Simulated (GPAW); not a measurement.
# Charge redistribution in Ga₂O₃

Ga₂O₃, monoclinic, space group C2/m (No. 12); a = 12.545 Å, b = 3.114 Å, c = 5.936 Å and β = 103.7°. The map shows the electron density less that of free, spherical, neutral atoms set at the same places, in a plane through a Ga atom and its nearest O neighbour. It comes from a PBE density from GPAW (a 550 eV cutoff and 6 × 4 × 6 k-points in the primitive cell). The geometry is the one relaxed with PBE. Red marks more electrons than in the free atoms, blue fewer; grey discs hide the 0.65 Å about each nucleus in or near the plane.

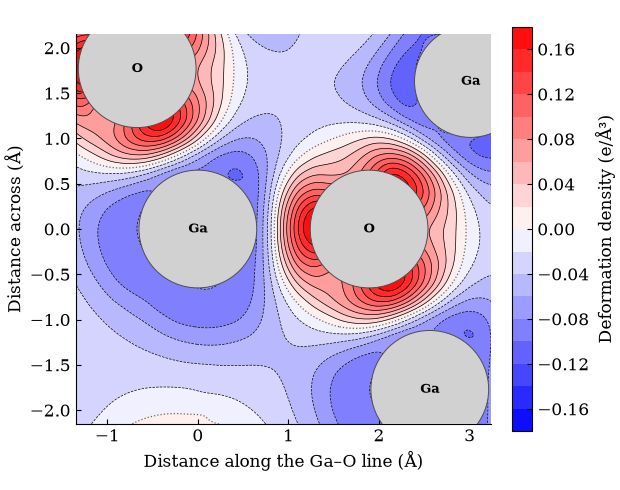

Ga and O are 1.89 Å apart. Halfway between them the deformation density is 0.078 e/Å³. Summed over the region nearest to each atom, the charges are O −0.33 e and Ga +0.50 e (positive: electrons lost). Charges counted in this way are much smaller than oxidation numbers. In the whole cell, more than half an ångström from the nuclei, the deformation density runs from −0.125 to 0.289 e/Å³.

Unless a measurement is named, the values are calculated.

Run time: 29 s on 8 MPI ranks of Arm Neoverse V2, shared host (GPAW, SCF and density, PBE, Ga2O3, 10 atoms, k-mesh 6×4×6, cutoff 550 eV).
